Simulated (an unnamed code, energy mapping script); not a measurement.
## Spin model of CrTe in the zinc-blende structure from collinear orders

Wanted: the magnetic order of CrTe in the zinc-blende structure, its couplings and an estimate of its ordering temperature, by HSE06.

Main program and level: unnamed code; HSE06; plane waves, collinear spin, no spin–orbit coupling.

**1. The structure**

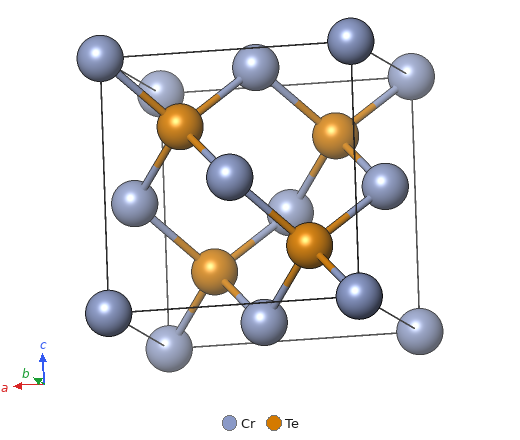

The starting structure, seen from a free direction (chromium light blue, tellurium orange). This picture shows the conventional cell, with its axes. Bonds to atoms that aren't drawn are left out. Some periodic images of atoms are drawn too.

This cell was built for the study (zincblende prototype, lattice guessed from radii), not taken from an experiment; the compound need not form in this structure.

The cell was relaxed beforehand in the unnamed code under PBE with U = 2.8 eV on Cr d, ortho-atomic projectors, from parallel moments.

Exact exchange localises the open shell without a U to choose, and it is dear.

**2. Run 1 (parallel; cell A, 4 atoms)**

Each cell gets its own parallel run on the same mesh, so that most of the mesh error cancels in the differences.

File input.yaml:

```yaml
crystal:
  lattice:
    - [0.0, -3.173620314, -3.173620314]
    - [-3.173620314, 0.0, -3.173620314]
    - [3.173620314, 3.173620314, -6.347240628]
  atoms:
    - { symbol: Cr, position: [0.5, 0.5, 0.5], spin: 3.0 }
    - { symbol: Cr, position: [0.0, 0.0, 0.0], spin: 3.0 }
    - { symbol: Te, position: [0.125, 0.125, 0.625] }
    - { symbol: Te, position: [0.625, 0.625, 0.125] }
magnetization:
  spin_polarized: true
kpoints:
  mp_grid: { grid: [6, 6, 6] }
hamiltonian:
  xc: hse06
scf:
  occupations: { method: fermi_dirac, width: 0.05 }
output:
  eigenvalues: true
```

Launch:

```bash
$ dft run input.yaml --threads 4 --pin off --max-ram 8192MiB --backend cpu --events-out ev --progress --plain --runs-dir out
```

Numbers of over 12 decimals in the logs are rounded to 6 here.

What it wrote:

```text
Engine: dft, aarch64-unknown-linux-gnu
Pseudopotentials: kind: paw
Pseudopotential: Cr, paw, valence charge 14, recommended cutoff 420 eV (normal), Cr.paw
Pseudopotential: Te, paw, valence charge 16, recommended cutoff 420 eV (normal), Te.paw
Functional definition: HSE06
  parameter a = 0.25
  parameter omega = 0.11/bohr
  exchange = pbe_x - a*pbe_x_sr(omega) + a*exact_x_sr(omega)
  correlation = pbe_c
Crystal: 4 atoms, lattice volume = 127.857 Å³
Basis set: ecut = 420 eV, 2467 PW (Γ)
Bands: 40, of which v1, the nominal top of the filled ones, is band 30 counted from 1 (29 counted from 0)
Symmetry: 12 space group operations
Space group: F-43m (ITA 216), of the structure as read, at distance tolerance 5.0e-5 Å
Magnetic group: BNS 216.74 (UNI 1576), of the structure as read, at distance tolerance 5.0e-5 Å
k-points: 32 of 216 (time reversal used)
Non-local potential: Cr, projectors of the file, l = 0: 3, l = 1: 2, l = 2: 3, l = 3: 1
Non-local potential: Te, projectors of the file, l = 0: 2, l = 1: 2, l = 2: 2, l = 3: 2
PAW form: soft (Blöchl's): semilocal exchange-correlation on the pseudo side does not see the compensation charge
PAW frozen core: Cr, regenerated for the run's functional, and the local potential with it (the file was generated under x = pbe(κ = 0.804, μ = 0.219515), c = pbe(β = 0.066725))
PAW frozen core: Te, regenerated for the run's functional, and the local potential with it (the file was generated under x = pbe(κ = 0.804, μ = 0.219515), c = pbe(β = 0.066725))
PAW one-centre angular grid: Cr, 590 points (default); XC on 64 Gauss nodes
PAW one-centre angular grid: Te, 590 points (default); XC on 64 Gauss nodes
Initial density: superposition of atomic densities (chi_scale 0.1, normalization cell)
Starting moments: Σ|m| = 6 μB on 2 of 4 sites
Initial wavefunctions: pseudopotential atomic-orbital guess
Functional: x = pbe(κ = 0.804, μ = 0.219515), c = pbe(β = 0.066725), warm-up for x = pbe(κ = 0.804, μ = 0.219515) + 0.25 (exact − pbe) at short range (hse, ω = 0.207870 Å⁻¹), c = pbe(β = 0.066725); HSE06 as pw.x's `hse` composes it (authors' and Libxc's form: `xc: wpbeh`)
iter 1 solved again at ethr=1.26e-2 eV; its pass at ethr=1.00e-1 eV (dr2=7.58e0 eV) is discarded
SCF iter   1: F=—  HF=-20715.164610 eV  |F-HF|=—  |Δ(HF+E_count)|=         —  Δρ=3.87e-2 (↑3.58e-2 ↓3.87e-2)  dr2=7.86e0  dr2_m=3.03e-1  M=7.734 μB ∫|m|=7.839 μB  β_m=1.00  ethr=1.26e-2  ⟨swp⟩=3.5  Hψ=12447  notcnv=0
preconditioner: auto → Kerker (q_TF=auto, 2.405 Å⁻¹)  [metal: Δε(μ)=0.022 eV  Ē_g=6.758 eV  σ=0.050 eV  W_gap=0.11  n_scr=28 (ndim 8)  ℏωp=16.1 eV  f_vac=0.050  D(μ)=5.93/eV (n_scr^D=48)]
spin=Collinear: Kerker preconditioning applied to the charge; magnetization (m = ρ↑ − ρ↓) channel mixes plain (no charge-response kernel on spin).
SCF iter   2: F=—  HF=-20714.775180 eV  |F-HF|=—  |Δ(HF+E_count)|=   3.89e-1  Δρ=2.35e-2 (↑1.06e-2 ↓2.35e-2)  dr2=1.19e0  dr2_m=2.17e-1  M=8.000 μB ∫|m|=8.447 μB  β_m=1.00  ethr=1.26e-2  ⟨swp⟩=3.4  Hψ=5670  notcnv=0  defer=2
SCF iter   3: F=—  HF=-20714.594756 eV  |F-HF|=—  |Δ(HF+E_count)|=   1.80e-1  Δρ=1.17e-2 (↑1.17e-2 ↓7.67e-3)  dr2=1.93e-1  dr2_m=5.16e-2  M=8.000 μB ∫|m|=8.683 μB  β_m=1.00  ethr=1.99e-3  ⟨swp⟩=4.5  Hψ=6435  notcnv=0  defer=11
SCF iter   4: F=—  HF=-20714.647784 eV  |F-HF|=—  |Δ(HF+E_count)|=   5.30e-2  Δρ=7.70e-3 (↑7.70e-3 ↓3.05e-3)  dr2=1.38e-1  dr2_m=7.99e-3  M=8.000 μB ∫|m|=8.694 μB  β_m=0.30  ethr=3.21e-4  ⟨swp⟩=4.5  Hψ=7544  notcnv=0  defer=4
SCF iter   5: F=—  HF=-20714.714943 eV  |F-HF|=—  |Δ(HF+E_count)|=   6.72e-2  Δρ=3.56e-3 (↑3.56e-3 ↓9.54e-4)  dr2=3.14e-2  dr2_m=3.58e-3  M=8.000 μB ∫|m|=8.780 μB  β_m=1.00  ethr=2.30e-4  ⟨swp⟩=4.1  Hψ=6629  notcnv=0
iter 6 solved again at ethr=3.31e-6 eV; its pass at ethr=5.23e-5 eV (dr2=1.99e-3 eV) is discarded
SCF iter   6: F=—  HF=-20714.750660 eV  |F-HF|=—  |Δ(HF+E_count)|=   3.57e-2  Δρ=4.79e-4 (↑4.79e-4 ↓3.82e-4)  dr2=1.82e-3  dr2_m=4.91e-5  M=8.000 μB ∫|m|=8.784 μB  β_m=1.00  ethr=3.31e-6  ⟨swp⟩=3.2  Hψ=10549  notcnv=0
SCF iter   7: F=—  HF=-20714.778593 eV  |F-HF|=—  |Δ(HF+E_count)|=   2.79e-2  Δρ=8.79e-4 (↑8.79e-4 ↓5.99e-4)  dr2=2.98e-3  dr2_m=4.77e-5  M=8.000 μB ∫|m|=8.785 μB  β_m=0.30  ethr=3.04e-6  ⟨swp⟩=3.0  Hψ=5352  notcnv=0
Mixer restart at iter 7: flushing history
spin-set hold released at iteration 7 (site moments contracting): the magnetisation degrees of freedom join the quasi-Newton model from the next iteration; the mixer history was flushed
[...]
SCF 1 converged in 17 iterations: F = -20714.807739 eV  dr2 = 3.88e-10
  greatest PAW one-centre occupation: 1.000 electrons in one spin orbital (limit 2), on the Cr atom at site 1 (counted from 0), in its partial waves of l = 0
Initial density: handed on by an earlier stage of this run
Starting moments: Σ|m| = 6 μB on 2 of 4 sites; this step starts from the density that it was given
Initial wavefunctions: those handed on with the density
Functional: x = pbe(κ = 0.804, μ = 0.219515) + 0.25 (exact − pbe) at short range (hse, ω = 0.207870 Å⁻¹), c = pbe(β = 0.066725); HSE06 as pw.x's `hse` composes it (authors' and Libxc's form: `xc: wpbeh`)
Exchange kernel: α = 0.2500, screened, ω = 0.2079 Å⁻¹, Wigner–Seitz truncation, v(0) = 1046.9090 eV·Å³, q-mesh 6×6×6, nearest image of the exchange supercell L = 26.93 Å, pair-density grid 27×27×50, without the augmentation charges, whose exchange is taken in its separable form by FFT convolution over the k-point mesh (the finest that the files' search goes to), smooth part of the exact exchange by density-matrix convolution
Frozen-core exchange: fock
[...]
preconditioner: auto → Kerker (q_TF=auto, 2.405 Å⁻¹)  [metal: Δε(μ)=0.023 eV  Ē_g=8.656 eV  σ=0.050 eV  W_gap=0.11  n_scr=28 (ndim 8)  ℏωp=16.1 eV  f_vac=0.106  D(μ)=1.66/eV (n_scr^D=2)]
spin=Collinear: Kerker preconditioning applied to the charge; magnetization (m = ρ↑ − ρ↓) channel mixes plain (no charge-response kernel on spin).
[...]
SCF iter   3: F=—  HF=-20723.144782 eV  |F-HF|=—  |Δ(HF+E_count)|=   1.31e-2  Δρ=4.47e-4 (↑3.97e-4 ↓4.47e-4)  dr2=6.65e-4  dr2_m=9.21e-5  M=8.000 μB ∫|m|=9.431 μB  β_m=0.72  ethr=4.40e-5  ⟨swp⟩=4.2  Hψ=6766  notcnv=0
SCF iter   4: F=—  HF=-20723.145475 eV  |F-HF|=—  |Δ(HF+E_count)|=   6.92e-4  Δρ=4.21e-4 (↑4.21e-4 ↓2.57e-4)  dr2=4.04e-4  dr2_m=4.79e-5  M=8.000 μB ∫|m|=9.439 μB  β_m=0.86  ethr=9.76e-7  ⟨swp⟩=4.1  Hψ=7093  notcnv=0
SCF iter   5: F=—  HF=-20723.145541 eV  |F-HF|=—  |Δ(HF+E_count)|=   6.69e-5  Δρ=2.53e-4 (↑2.53e-4 ↓1.16e-4)  dr2=7.65e-5  dr2_m=3.20e-5  M=8.000 μB ∫|m|=9.448 μB  β_m=0.93  ethr=6.25e-7  ⟨swp⟩=3.9  Hψ=5831  notcnv=0  defer=8
SCF iter   6: F=-20723.145549 eV  HF=-20723.145548 eV  |F-HF|=1.59e-6  |Δ(HF+E_count)|=   6.14e-6  Δρ=6.99e-5 (↑6.99e-5 ↓4.18e-5)  dr2=1.24e-5  dr2_m=2.54e-6  M=8.000 μB ∫|m|=9.452 μB  ethr=1.17e-7  ⟨swp⟩=3.7  Hψ=5659  notcnv=0  defer=4
SCF 2 stopped early in 6 iterations: F = -20723.145549 eV  dr2 = 1.24e-5
  greatest PAW one-centre occupation: 1.001 electrons in one spin orbital (limit 2), on the Cr atom at site 1 (counted from 0), in its partial waves of l = 1
hybrid outer 1: dexx = +7.008e-2 eV, tail = 2.77e-4 eV
Exchange kernel: α = 0.2500, screened, ω = 0.2079 Å⁻¹, Wigner–Seitz truncation, v(0) = 1046.9090 eV·Å³, q-mesh 6×6×6, nearest image of the exchange supercell L = 26.93 Å, pair-density grid 27×27×50, without the augmentation charges, whose exchange is taken in its separable form by FFT convolution over the k-point mesh (the finest that the files' search goes to), smooth part of the exact exchange by density-matrix convolution
Frozen-core exchange: fock
SCF iter   1: F=—  HF=-20723.145330 eV  |F-HF|=—  |Δ(HF+E_count)|=         —  Δρ=6.66e-5 (↑6.66e-5 ↓2.96e-5)  dr2=1.08e-5  dr2_m=1.77e-6  M=8.000 μB ∫|m|=9.452 μB  β_m=0.30  ethr=2.30e-6  ⟨swp⟩=5.5  Hψ=6317  notcnv=0
preconditioner: auto → Kerker (q_TF=auto, 2.405 Å⁻¹)  [metal: Δε(μ)=0.021 eV  Ē_g=8.808 eV  σ=0.050 eV  W_gap=0.10  n_scr=28 (ndim 8)  ℏωp=16.1 eV  f_vac=0.109  D(μ)=1.64/eV (n_scr^D=2)]
spin=Collinear: Kerker preconditioning applied to the charge; magnetization (m = ρ↑ − ρ↓) channel mixes plain (no charge-response kernel on spin).
SCF iter   2: F=—  HF=-20723.145334 eV  |F-HF|=—  |Δ(HF+E_count)|=   3.34e-6  Δρ=4.14e-5 (↑4.14e-5 ↓2.84e-5)  dr2=5.74e-6  dr2_m=8.34e-7  M=8.000 μB ∫|m|=9.452 μB  β_m=0.52  ethr=1.78e-8  ⟨swp⟩=3.7  Hψ=6159  notcnv=0  defer=12
SCF iter   3: F=—  HF=-20723.145334 eV  |F-HF|=—  |Δ(HF+E_count)|=   8.06e-7  Δρ=2.55e-5 (↑2.55e-5 ↓1.20e-5)  dr2=1.39e-6  dr2_m=2.19e-7  M=8.000 μB ∫|m|=9.450 μB  β_m=0.72  ethr=9.53e-9  ⟨swp⟩=3.3  Hψ=5133  notcnv=0  defer=43
SCF iter   4: F=—  HF=-20723.145335 eV  |F-HF|=—  |Δ(HF+E_count)|=   3.10e-7  Δρ=9.06e-6 (↑9.06e-6 ↓7.72e-6)  dr2=6.40e-7  dr2_m=2.85e-8  M=8.000 μB ∫|m|=9.451 μB  β_m=0.79  ethr=2.26e-9  ⟨swp⟩=4.2  Hψ=5978  notcnv=0  defer=20
SCF iter   5: F=—  HF=-20723.145335 eV  |F-HF|=—  |Δ(HF+E_count)|=   2.39e-7  Δρ=3.19e-6 (↑3.19e-6 ↓2.89e-6)  dr2=1.07e-7  dr2_m=5.98e-10  M=8.000 μB ∫|m|=9.450 μB  β_m=0.88  ethr=1.06e-9  ⟨swp⟩=4.1  Hψ=5557  notcnv=0  defer=25
SCF iter   6: F=-20723.145335 eV  HF=-20723.145335 eV  |F-HF|=3.38e-9  |Δ(HF+E_count)|=   8.93e-8  Δρ=2.27e-6 (↑2.27e-6 ↓8.86e-7)  dr2=1.47e-8  dr2_m=1.32e-9  M=8.000 μB ∫|m|=9.450 μB  ethr=1.78e-10  ⟨swp⟩=4.7  Hψ=6277  notcnv=0  defer=36
SCF 3 converged in 6 iterations: F = -20723.145335 eV  dr2 = 1.47e-8
hybrid outer 2: dexx = +3.325e-6 eV, tail = 1.44e-7 eV, Δε = 9.35e-3 eV (about 2.97e-4 eV left of the loop's levels)
this state was not tested for a lower state beside it, because the functional holds exact exchange (a hybrid, or Hartree-Fock), whose exchange loop this test does not read (fock_operator); the stability check (scf.self_checks: high) cannot read this state: a pseudopotential is PAW: the check reads norm-conserving sets alone
hybrid SCF converged: 2 outer / 12 inner (+17 warm-up), last move |dexx| = 3.33e-6 eV, tail = 1.44e-7 eV
Magnetization: 8.0000 μB (34.0000 up, 26.0000 down)
Absolute magnetization: 9.4590 μB (∫|ρ↑−ρ↓|, with the PAW one-centre terms)
Spin contamination: 0.5244 ħ² per cell (⟨S²⟩ above its minimum at these occupations)
Per-site moments (μB) at R_I (Å): [(3.879391, 1.133730), (3.879391, 1.133730), (-0.256869, 1.133730), (-0.256869, 1.133730)]
Free energy (F): -20723.145335 eV
Frozen-core exchange: fock
Harris-Foulkes:  -20723.145335 eV  (|F-HF|=3.38e-9)
Internal energy: -20723.131449 eV  (E = F + TS)
E sigma→0 (E₀):  -20723.138392 eV
Entropy (-TS):   -0.013886 eV (-3.472 meV/atom)
Fermi energy:    6.645610 eV
--- Per-component energies (eV) ---
  E_band       = -1317.270968
  E_kinetic    = 1044.123127
  E_local      = -7130.723315  (includes V_loc(G=0)·N_el)
  E_nonlocal   = -447.672026
  E_hartree    = 3589.907220
  E_xc         = -417.920611
  E_vxc        = -442.508598  (∫ρ·V_xc dr)
  E_exx        = -204.164093  (= α·E_x^exact, valence–valence)
  E_paw        = -11639.440664  (= ΣΔE_a)
  E_vpaw       = -1111.971740  (= ΣTr[D̂ρ^β])
  E_aug_tail   = 0.000361  (compensation charges beyond the density's cutoff)
  E_ewald      = -5516.497575
  E_core_change = -0.743874  (= ΣΔE_core)
  E_smearing   = -0.013886  (= −TS)
  E_closure    = -0.000000  (closes the sum)
  Σ components = -20723.145335   (vs F -20723.145335, Δ=0.00e0)
--- Band table (eV; the first three rows and the last of 64) ---
  k-point 0 ↑: bands = [... 26 lower, 4.3122, 4.3122, 4.4912, 4.4912, 5.0354, 7.3175, 7.3175, 8.6763, ... 6 higher]
  k-point 1 ↑: bands = [... 26 lower, 4.3117, 4.3117, 4.4628, 4.4628, 5.1818, 7.4049, 7.4049, 8.0182, ... 6 higher]
  k-point 2 ↑: bands = [... 26 lower, 4.3173, 4.3173, 4.4002, 4.4002, 5.6125, 7.1322, 7.6401, 7.6401, ... 6 higher]
  k-point 31 ↓: bands = [... 26 lower, 9.5746, 9.5746, 10.4685, 10.4685, 10.8380, 10.8380, 11.6673, 11.6673, ... 6 higher]
```

Run time: 3.4 min. Hardware: 4 threads of Arm Neoverse V1, shared host; peak memory 5.8 GiB.

Spin moment in the sphere by atom:

```csv
atom,spin moment in the sphere (μB)
Cr1,3.88
Cr2,3.88
Te3,-0.26
Te4,-0.26
```

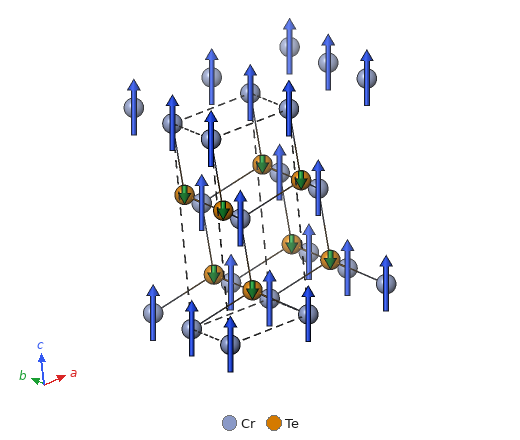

Spin moment in the sphere as arrows, the longest 3.88 μB. Up and down stand for the sign. Arrows give size and sign along the axis of quantisation, drawn up and down the page. Each arrow also spans its atom, so small moments look longer than they are. The two directions have two colours. Bonds to atoms that aren't drawn are left out. 2×2×1 cells are drawn. Some periodic images of atoms are drawn too.

The run ends ferromagnetic.

**3. Order 2: compensated +−, cell A of 4 atoms**

This order reverses 6 of the 12 neighbours at 4.49 Å and 6 of the 6 neighbours at 6.35 Å, counted for an average magnetic atom.

Edit input.yaml of step 2 so:

```diff
@@ -7,3 +7,3 @@
     - { symbol: Cr, position: [0.5, 0.5, 0.5], spin: 3.0 }
-    - { symbol: Cr, position: [0.0, 0.0, 0.0], spin: 3.0 }
+    - { symbol: Cr, position: [0.0, 0.0, 0.0], spin: -3.0 }
     - { symbol: Te, position: [0.125, 0.125, 0.625] }
```

What it wrote:

```text
[...]
Crystal: 4 atoms, lattice volume = 127.857 Å³
Basis set: ecut = 420 eV, 2467 PW (Γ)
Bands: 40, of which v1, the nominal top of the filled ones, is band 30 counted from 1 (29 counted from 0)
Symmetry: 6 space group operations
[...]
k-points: 32 of 216 (time reversal used)
[...]
Starting moments: Σ|m| = 6 μB on 2 of 4 sites
Starting magnetic order: antiferromagnet; a translation exchanges its spin sublattices: spin-degenerate at every k-point
[...]
the translation (0.5, 0.5, 0.5) carries every atom to within crystal.symmetry.tolerance of an atom of its element with the starting moment reversed, but both spin channels are solved: under a hybrid functional one channel is solved only on norm-conserving pseudopotentials (hamiltonian.pseudopotentials.kind)
[...]
SCF iter  14: F=—  HF=-20714.499420 eV  |F-HF|=—  |Δ(HF+E_count)|=   2.72e-4  Δρ=5.77e-5 (↑4.47e-5 ↓5.77e-5)  dr2=1.17e-6  dr2_m=2.91e-6  M=-0.001 μB ∫|m|=8.320 μB  β_m=0.30  ethr=1.93e-9  ⟨swp⟩=3.0  Hψ=9479  notcnv=0  defer=1
[...]
spin-set hold released at iteration 14 (settled: charge residual and site-moment steps within their bounds): the magnetisation degrees of freedom join the quasi-Newton model from the next iteration; the mixer history was flushed
SCF iter  15: F=—  HF=-20714.499557 eV  |F-HF|=—  |Δ(HF+E_count)|=   1.37e-4  Δρ=7.18e-5 (↑7.18e-5 ↓4.62e-5)  dr2=2.05e-6  dr2_m=3.90e-6  M=0.000 μB ∫|m|=8.321 μB  β_m=0.65  ethr=1.93e-9  ⟨swp⟩=3.8  Hψ=5744  notcnv=0  defer=1
[...]
SCF iter  22: F=-20714.499695 eV  HF=-20714.499695 eV  |F-HF|=9.46e-11  |Δ(HF+E_count)|=   1.87e-9  Δρ=2.28e-7 (↑2.28e-7 ↓1.85e-7)  dr2=1.84e-10  dr2_m=1.77e-11  M=-0.000 μB ∫|m|=8.324 μB  ethr=2.85e-12  ⟨swp⟩=3.2  Hψ=5894  notcnv=0
SCF 1 converged in 22 iterations: F = -20714.499695 eV  dr2 = 1.84e-10
[...]
Frozen-core exchange: fock
[...]
SCF 2 stopped early in 7 iterations: F = -20722.744501 eV  dr2 = 8.22e-5
[...]
hybrid outer 1: dexx = +2.257e-1 eV, tail = 1.02e-3 eV
[...]
Frozen-core exchange: fock
[...]
SCF 3 converged in 8 iterations: F = -20722.743664 eV  dr2 = 3.38e-8
[...]
Magnetization: -0.0000 μB (30.0000 up, 30.0000 down)
Absolute magnetization: 9.0378 μB (∫|ρ↑−ρ↓|, with the PAW one-centre terms)
[...]
Per-site moments (μB) at R_I (Å): [(3.797191, 1.133730), (-3.797219, 1.133730), (-0.175726, 1.133730), (0.175719, 1.133730)]
Free energy (F): -20722.743665 eV
Frozen-core exchange: fock
[...]
Internal energy: -20722.717746 eV  (E = F + TS)
E sigma→0 (E₀):  -20722.730706 eV
Entropy (-TS):   -0.025919 eV (-6.480 meV/atom)
Fermi energy:    6.454935 eV
[...]
--- Band table (eV; the first three rows and the last of 64) ---
  k-point 0 ↑: bands = [... 26 lower, 4.8912, 4.8912, 6.5191, 8.0714, 8.0714, 9.3923, 10.6175, 10.7079, ... 6 higher]
  k-point 1 ↑: bands = [... 26 lower, 4.8801, 4.8801, 6.3282, 8.0642, 8.0642, 9.6306, 10.6786, 10.7360, ... 6 higher]
  k-point 2 ↑: bands = [... 26 lower, 4.8574, 4.8574, 5.9915, 8.0500, 8.0500, 10.0501, 10.7918, 10.7918, ... 6 higher]
  k-point 31 ↓: bands = [... 26 lower, 4.3556, 4.9341, 5.2997, 5.7416, 5.9185, 9.6379, 10.1756, 10.7137, ... 6 higher]
```

It took 4.2 min on 4 threads; peak memory 5.8 GiB; 16 min of CPU time.

Spin moment in the sphere by atom:

```csv
atom,spin moment in the sphere (μB)
Cr1,3.80
Cr2,-3.80
Te3,-0.18
Te4,0.18
```

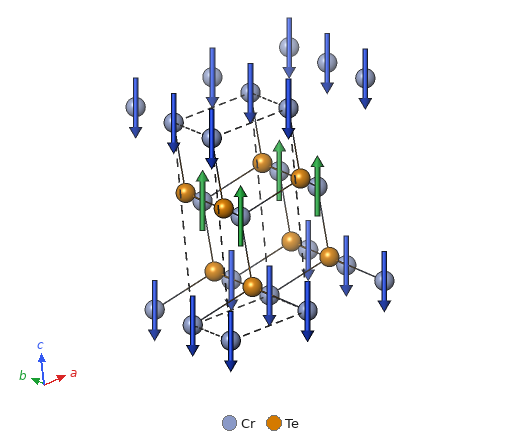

Spin moment in the sphere as arrows, the longest 3.80 μB. Up and down stand for the sign. Arrows give size and sign along the axis of quantisation, drawn up and down the page. The two directions have two colours. Bonds to atoms that aren't drawn are left out. 2×2×1 cells are drawn. Some periodic images of atoms are drawn too.

The run ends antiferromagnetic, 203.84 meV a magnetic atom above the parallel order of its cell (energies taken at zero occupation width, not the printed F).

(Part 1 of 2 ends here.)

[Logs and program files are shortened in this print: banners, set-up blocks, solver, clock and traceback lines can be left out without a mark of their own.]

[Logs are printed without paths, hosts, clocks, repeated set-up lines and the standing remarks that a program may print on its own settings, such as how far it seeks lower states.]

[Hosts, paths, dates, database ids (printed as entryN), source tags and the programs' standing remarks are cut or masked in the printed files.]

[Where a cell is said to come from a database of computed structures, the database is the Materials Project.]
